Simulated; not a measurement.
For Th in [Rn] 6d2 7s2, the spin moment of the 6d shell is fixed at a series of values. Level of theory: scalar-relativistic Kohn-Sham, PBE, spin-polarised, spherical densities, finite nucleus. Computed with the in-house radial solver. Wanted, and plotted below: the energy and the exchange splitting.

The energy falls with the moment, to −0.459 eV at M = 2 μB, the largest moment run, in line with Hund's first rule (at fractional spins the functional's fractional-spin error adds to the fall). A fit E = −I M²/4 gives an exchange integral I of about 0.46 eV, and the exchange splitting grows nearly in proportion to M, to 0.917 eV (0.46 eV per μB).

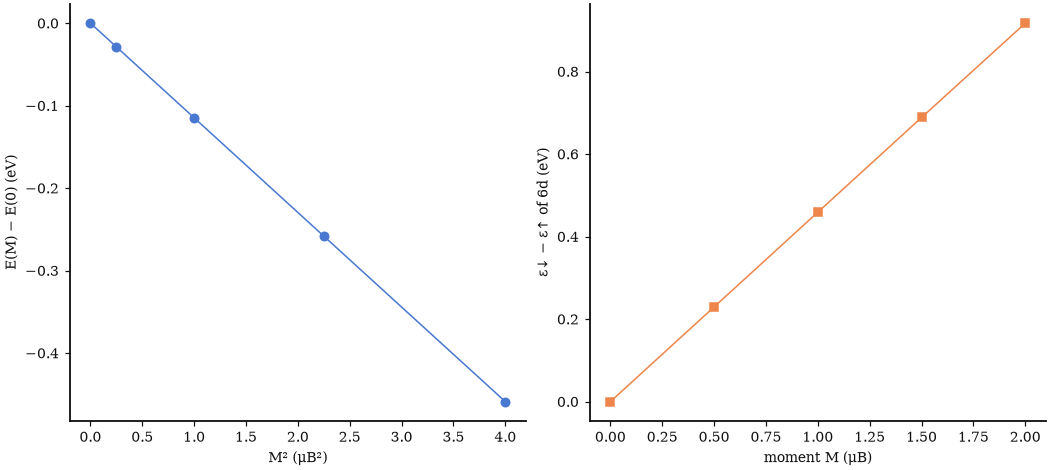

Time and hardware: 5 timed runs behind this needed 0.32 to 0.33 s of wall time each (median 0.32 s), on one thread (processor not recorded).
